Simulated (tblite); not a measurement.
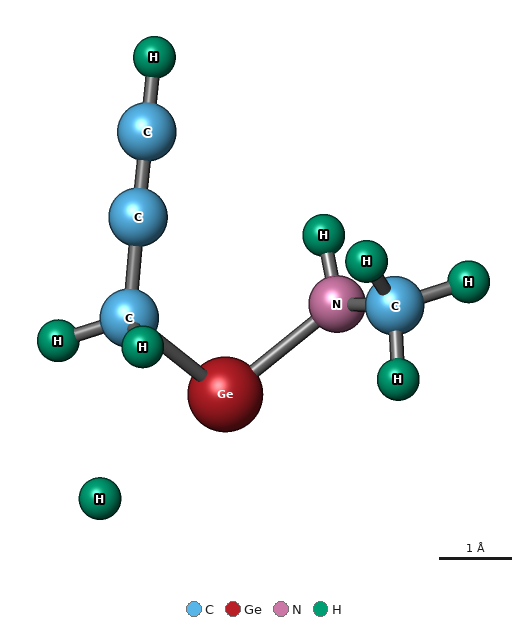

*The input geometry (ball-and-stick view, seen at a tilt). Sticks mark near contacts.*

Bond lengths as drawn: C–C 1.20 to 1.42 Å, C–Ge 2.13 Å, C–H 1.05 to 1.11 Å, C–N 1.43 Å, Ge–N 2.03 Å and H–N 1.02 Å.

Run report: C4H8GeN (charge −1), saddle-point search

The run: saddle-point search of C4H8GeN, charge −1. Method and program: GFN2-xTB saddle search (eigenvector following) and harmonic vibrations, gas phase (tblite 0.8.0).

### Input file
```
{"job": {"xc": "GFN2-xTB", "basis": "xTB", "kind": "saddle"}, "charge": -1, "multiplicity": 1}
C     -2.551414     0.488316    -0.117235
C     -1.748235    -0.403392    -0.026961
C     -0.777756    -1.438245     0.027796
Ge     1.051225    -1.066940    -1.003394
N      1.113158     0.925649    -0.634324
C      1.519737     1.427889     0.645458
H     -3.250839     1.267635    -0.201014
H     -0.472899    -1.634370     1.062646
H     -1.159280    -2.366105    -0.396409
H      1.013237    -3.326306    -1.417113
H      0.303466     1.445978    -0.956670
H      0.702800     1.494120     1.387026
H      1.975914     2.433589     0.578021
H      2.280886     0.752183     1.052173
```

The first line tells a small driver script what to run in tblite; the rest is the geometry in Å.

Launch command:
```bash
OMP_NUM_THREADS=1 python <driver script> task.json out
```

### What the program printed
```
step      E/eV     max force
  0    -478.28777   0.1167
  1    -478.29251   0.1267
  2    -478.30610   0.2090
  3    -478.35184   0.3014
  4    -478.39281   0.3647
  5    -478.44131   0.3900
  6    -478.48727   0.3563
  7    -478.52326   0.3388
  8    -478.55510   0.3259
  9    -478.58147   0.3157
 10    -478.62472   0.3430
 11    -478.65802   0.3319
 12    -478.68884   0.3225
 13    -478.71698   0.3123
 14    -478.74617   0.3030
 15    -478.76069   0.3365
 16    -478.77634   0.2844
 17    -478.80055   0.2711
 18    -478.82822   0.2568
 19    -478.85415   0.2401
 20    -478.87318   0.3381
 21    -478.89916   0.2360
 22    -478.92176   0.1924
 23    -478.94339   0.1738
 24    -478.96227   0.1559
 25    -478.98270   0.2741
 26    -478.97082   0.1463
 27    -478.98428   0.1322
 28    -479.00036   0.1263
 29    -479.01457   0.1190
 30    -479.02875   0.2404
 31    -479.02058   0.0937
 32    -479.02801   0.0868
 33    -479.03819   0.0933
 34    -479.04768   0.1093
 35    -479.05427   0.1482
 36    -479.06010   0.1174
 37    -479.06378   0.1825
 38    -479.06764   0.1590
 39    -479.06961   0.1772
 40    -479.07308   0.2827
 41    -479.08023   0.1183
 42    -479.08298   0.1363
 43    -479.08898   0.1687
 44    -479.09099   0.1839
 45    -479.09830   0.2203
 46    -479.10553   0.1292
 47    -479.11237   0.1920
 48    -479.11863   0.1235
 49    -479.12253   0.1363
 50    -479.12462   0.1662
 51    -479.12603   0.1026
 52    -479.12627   0.1324
 53    -479.12722   0.1211
 54    -479.12852   0.1352
 55    -479.13068   0.0889
 56    -479.13142   0.0517
 57    -479.13079   0.0344
 58    -479.12974   0.0829
 59    -479.13045   0.0260
 60    -479.13015   0.0448
 61    -479.13025   0.0022
lowest wavenumbers (cm-1): -48.7 76.5 92.0 142.2 163.4 232.7
```

### Trajectory as extended XYZ (Å, eV, eV/Å), 8 of the 12 frames kept, from step=0 to step=61
```
14
Properties=species:S:1:pos:R:3:forces:R:3 step=0 energy=-478.28777
C    -2.5514    0.4883   -0.1172    0.0070   0.0060  -0.0020
C    -1.7482   -0.4034   -0.0270   -0.0280  -0.0260  -0.0170
C    -0.7778   -1.4382    0.0278   -0.0030   0.0030  -0.0040
Ge    1.0512   -1.0669   -1.0034    0.0300   0.0460  -0.1030
N     1.1132    0.9256   -0.6343   -0.0220  -0.0040   0.0460
C     1.5197    1.4279    0.6455    0.0090  -0.0030  -0.0090
H    -3.2508    1.2676   -0.2010    0.0100   0.0120   0.0130
H    -0.4729   -1.6344    1.0626    0.0040   0.0080   0.0090
H    -1.1593   -2.3661   -0.3964   -0.0030   0.0000  -0.0220
H     1.0132   -3.3263   -1.4171   -0.0050  -0.0260   0.0650
H     0.3035    1.4460   -0.9567   -0.0110  -0.0040   0.0080
H     0.7028    1.4941    1.3870    0.0300  -0.0190   0.0090
H     1.9759    2.4336    0.5780   -0.0170   0.0070  -0.0250
H     2.2809    0.7522    1.0522    0.0000   0.0000   0.0310
14
Properties=species:S:1:pos:R:3:forces:R:3 step=11 energy=-478.65802
C    -2.4423    0.5885   -0.0016   -0.0250   0.0010   0.0100
C    -1.7643   -0.4064    0.0032   -0.0390   0.0310   0.0010
C    -0.8776   -1.5073   -0.0914   -0.0110   0.0200  -0.0140
Ge    0.7349   -1.0496   -1.4171   -0.0230   0.0010   0.0510
N     1.2425    0.7338   -0.6058   -0.0320  -0.0710  -0.1810
C     1.4699    1.3743    0.6614    0.0420  -0.0960   0.0400
H    -3.0361    1.4548    0.0163   -0.0360   0.0030   0.0200
H    -0.4517   -1.7671    0.8790    0.0190   0.0410  -0.0120
H    -1.3727   -2.3892   -0.5030   -0.0350  -0.0080   0.0190
H     1.3821   -2.9698   -0.9412    0.1350   0.2730   0.1320
H     0.4624    1.2301   -1.0391    0.0410   0.0420  -0.0440
H     0.6168    1.3382    1.3656   -0.0100  -0.0850  -0.0110
H     1.7038    2.4476    0.5127    0.0200  -0.0760   0.0280
H     2.3322    0.9222    1.1609   -0.0450  -0.0760  -0.0380
14
Properties=species:S:1:pos:R:3:forces:R:3 step=16 energy=-478.77634
C    -2.4658    0.5989   -0.0153   -0.0120  -0.0160  -0.0010
C    -1.8143   -0.4127   -0.0715   -0.0310   0.0250   0.0040
C    -0.9496   -1.5279   -0.1907   -0.0110   0.0060   0.0030
Ge    0.7816   -1.0723   -1.3850   -0.0460   0.0250  -0.0150
N     1.1392    0.7284   -0.5987   -0.1190   0.0930  -0.0330
C     1.5486    1.3567    0.6311   -0.0170  -0.1000  -0.0150
H    -3.0417    1.4755    0.0500   -0.0230  -0.0050   0.0000
H    -0.5761   -1.8409    0.7851   -0.0080   0.0270  -0.0090
H    -1.4539   -2.3763   -0.6634   -0.0130   0.0100   0.0210
H     1.5558   -2.7320   -0.5919    0.1190   0.2220   0.1320
H     0.2419    1.1491   -0.8601    0.1840  -0.0440   0.0470
H     0.8193    1.2828    1.4654    0.0700  -0.0830  -0.0970
H     1.7196    2.4407    0.4650    0.0150  -0.0890   0.0460
H     2.4956    0.9300    0.9800   -0.1080  -0.0680  -0.0820
14
Properties=species:S:1:pos:R:3:forces:R:3 step=27 energy=-478.98428
C    -2.5831    0.5258   -0.0368   -0.0070  -0.0090  -0.0080
C    -1.9289   -0.4756   -0.1834   -0.0090   0.0010   0.0010
C    -1.0589   -1.5761   -0.3687   -0.0020  -0.0130   0.0030
Ge    0.8480   -1.0259   -1.2504   -0.0070   0.0060   0.0290
N     0.9097    0.7551   -0.4958   -0.0640   0.0690   0.0050
C     1.7171    1.3332    0.5394    0.0000  -0.0400  -0.0050
H    -3.1691    1.3873    0.1021   -0.0120  -0.0070  -0.0130
H    -0.8022   -2.0271    0.5896   -0.0110   0.0030  -0.0140
H    -1.5217   -2.3384   -1.0071    0.0080   0.0140   0.0080
H     1.7662   -2.1624    0.0541    0.0230   0.1170   0.0570
H    -0.0442    1.0966   -0.4148    0.0840  -0.0100   0.0100
H     1.2066    1.4165    1.5166    0.0540  -0.0700  -0.0520
H     2.0445    2.3604    0.2670   -0.0050  -0.0500   0.0360
H     2.6160    0.7305    0.6881   -0.0520  -0.0130  -0.0570
14
Properties=species:S:1:pos:R:3:forces:R:3 step=33 energy=-479.03819
C    -2.5502    0.5307   -0.0411   -0.0120  -0.0160  -0.0030
C    -1.9324   -0.4913   -0.2037   -0.0110   0.0070   0.0010
C    -1.0827   -1.6022   -0.4155   -0.0010  -0.0180   0.0020
Ge    0.8776   -1.0329   -1.1535    0.0020   0.0010   0.0400
N     0.8364    0.7800   -0.4932   -0.0170   0.0200   0.0000
C     1.7356    1.3172    0.4866    0.0240  -0.0160   0.0200
H    -3.1075    1.4089    0.1106   -0.0250  -0.0160  -0.0030
H    -0.8880   -2.1263    0.5206   -0.0100   0.0120  -0.0260
H    -1.5287   -2.3061   -1.1299    0.0150   0.0220   0.0120
H     1.7578   -1.9554    0.3376   -0.0120   0.0550   0.0250
H    -0.1139    1.0655   -0.2784    0.0420   0.0040  -0.0070
H     1.3501    1.2811    1.5213    0.0490  -0.0410  -0.0680
H     1.9761    2.3796    0.2705    0.0040  -0.0430   0.0360
H     2.6695    0.7512    0.4679   -0.0470   0.0280  -0.0290
14
Properties=species:S:1:pos:R:3:forces:R:3 step=44 energy=-479.09099
C    -2.8042    0.4703   -0.2512   -0.0410   0.0390  -0.0110
C    -2.0459   -0.4635   -0.2903    0.0470  -0.0410   0.0000
C    -1.0873   -1.5062   -0.3259   -0.0030   0.0450  -0.0160
Ge    0.8138   -0.9338   -1.1585    0.0080   0.0030  -0.0260
N     0.8312    0.8738   -0.4454   -0.0210   0.0520   0.1580
C     1.8780    1.2246    0.4774   -0.0140  -0.0920  -0.0050
H    -3.4656    1.2861   -0.2298   -0.0160   0.0160  -0.0070
H    -0.8586   -1.8474    0.6813    0.0070  -0.0180   0.0550
H    -1.4621   -2.3545   -0.9068   -0.0210  -0.0440  -0.0320
H     1.7280   -1.8260    0.3157    0.0040  -0.0100   0.0220
H    -0.0730    1.1103   -0.0369    0.1760  -0.0410  -0.0340
H     1.7567    0.7886    1.4880    0.0400   0.0430  -0.1450
H     1.9549    2.3208    0.5966    0.0090  -0.0050   0.0140
H     2.8342    0.8571    0.0859   -0.1740   0.0530   0.0270
14
Properties=species:S:1:pos:R:3:forces:R:3 step=49 energy=-479.12253
C    -2.8326    0.4696   -0.3135    0.0070  -0.0100  -0.0050
C    -2.0664   -0.4585   -0.3521   -0.0060   0.0010   0.0010
C    -1.1285   -1.5220   -0.3834   -0.0070  -0.0580   0.0250
Ge    0.8460   -0.9600   -1.0125   -0.0200  -0.0140   0.0260
N     0.7726    0.8242   -0.2796   -0.0050   0.0120   0.0880
C     1.9414    1.2810    0.4178    0.0230  -0.0270   0.0130
H    -3.4771    1.2998   -0.2934    0.0070  -0.0130  -0.0080
H    -0.9916   -1.9416    0.6164   -0.0210   0.0360  -0.0860
H    -1.4798   -2.3218   -1.0512    0.0290   0.0540   0.0470
H     1.6318   -1.8601    0.5561   -0.0090   0.0050  -0.0110
H    -0.0491    0.9676    0.3019    0.0980  -0.0120  -0.0370
H     2.0974    0.7901    1.3971    0.0110   0.0690  -0.1130
H     1.9103    2.3742    0.5882    0.0120  -0.0750   0.0070
H     2.8258    1.0576   -0.1917   -0.1210   0.0300   0.0550
14
Properties=species:S:1:pos:R:3:forces:R:3 step=61 energy=-479.13025
C    -2.7549    0.4829   -0.2284    0.0000  -0.0010   0.0000
C    -2.0283   -0.4689   -0.3500    0.0000   0.0000   0.0000
C    -1.1445   -1.5692   -0.4893   -0.0010  -0.0010   0.0000
Ge    0.9168   -1.0776   -0.7938   -0.0010   0.0000   0.0010
N     0.7668    0.7488   -0.2157    0.0000   0.0000   0.0000
C     1.9453    1.3467    0.3401    0.0000   0.0000   0.0000
H    -3.3593    1.3366   -0.1267    0.0000  -0.0010   0.0000
H    -1.1552   -2.1844    0.4110    0.0000   0.0010  -0.0020
H    -1.4555   -2.1950   -1.3364    0.0000   0.0010   0.0020
H     1.4348   -1.8540    0.9420    0.0000   0.0000  -0.0010
H    -0.0169    0.8922    0.4109    0.0010   0.0000   0.0000
H     2.2419    0.9324    1.3184    0.0000   0.0000   0.0000
H     1.8281    2.4372    0.4623    0.0000   0.0000   0.0000
H     2.7807    1.1725   -0.3443    0.0000   0.0000   0.0000
```

### Key numbers

```tsv
quantity	value
outcome	converged
total energy	−479.1302 eV
point group	C1
hardware	1 CPU thread, shared host
wall time	7.4 s
peak memory	0.19 GiB
```

Hardware used: one thread of Arm Neoverse V1. The machine was shared with other jobs.
